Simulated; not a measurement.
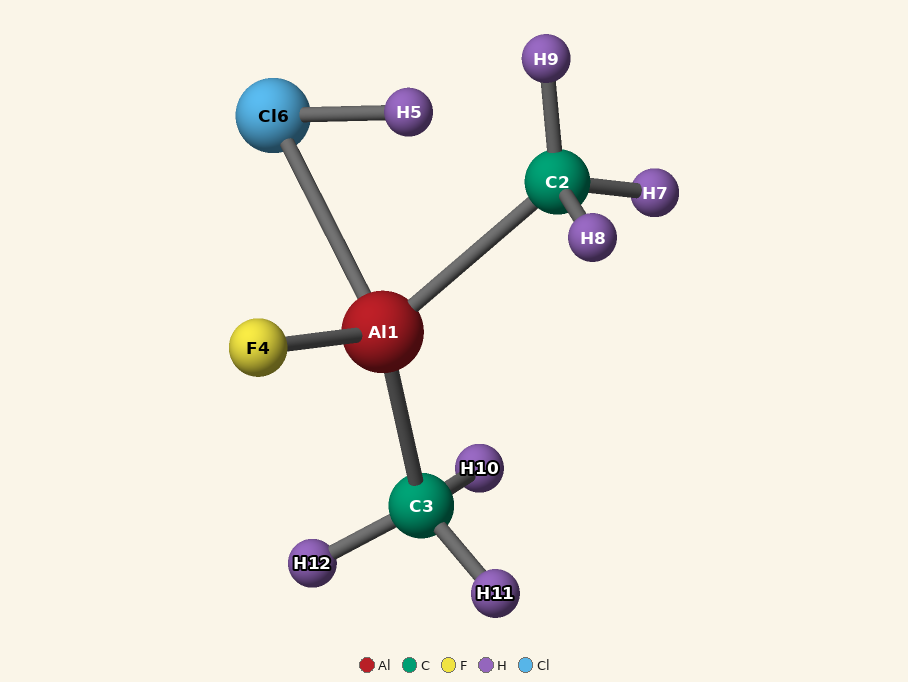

Sticks follow a distance rule. Harmonic vibrations computed with RKS PBE0-D4/def2-TZVP at a stationary point of the same level.

Q: Minimum or transition state?

A: A first-order saddle point: one imaginary frequency, 490i cm⁻¹.

Q: How many vibrational modes are there, and where do they lie?

A: 30 modes: 490i, 77, 100, 103, 151, 163, 205, 266, 392, 509, 534, 637, 677, 702, 793, 853, 874, 1225, 1251, 1422, 1439, 1442, 1447, 1780, 3012, 3043, 3078, 3122, 3133, 3134 cm⁻¹.

Time and hardware: a run of the PBE0-D4/def2-TZVP vibrational analysis behind this (12 atoms in its input) needed 81 s of wall time on 8 threads of Arm Neoverse V2. The host was shared, so the time is rough. The program was a development build.
